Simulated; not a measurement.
# Reading g(r): amorphous Ge₂Sb₂Te₅

Amorphous Ge₂Sb₂Te₅ at 5.80 g/cm³. 72 atoms were held at 1400 K for 1.05 ps with the machine-learned potential MACE-MP-0b2 and cooled to 300 K within 4 ps, a quench that leaves the atoms little time to order. After that the atoms were relaxed with PBE+D3(BJ) in the fixed cell. The density was set from the start. g(r) compares the number of pairs at each distance with that of a uniform spread of atoms; distances are smeared by 0.09 Å.

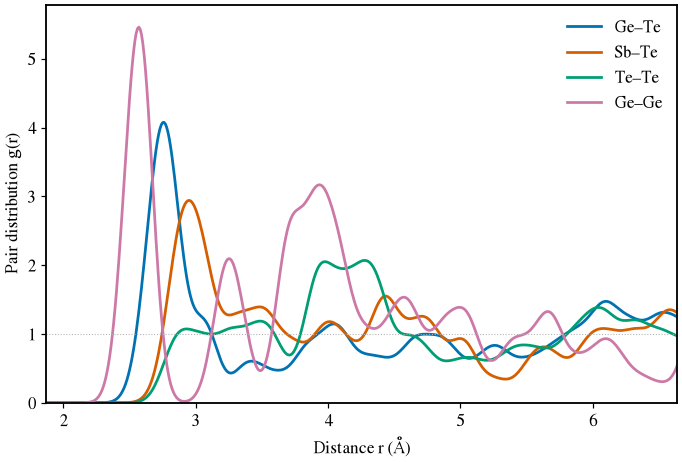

**Which pair of atoms stands closest, and where is its first peak?** Ge–Ge, at 2.57 Å.

**How many Te neighbours has a Ge atom, and does the number depend on a cutoff?** g(r) of Ge–Te peaks at 2.8 Å. Counted to 3.3 Å, a Ge atom has 2.6 Te neighbours on average, and 0.1 Å more makes that 2.8.

Unless a measurement is named, the values are calculated.

Run time: 5.8 min on 4 threads of Intel Xeon 6975P-C (Granite Rapids), shared host (relaxation of atoms, PBE+D3(BJ), Ge2Sb2Te5, 72 atoms, k-mesh 1×1×1, cutoff 420 eV).
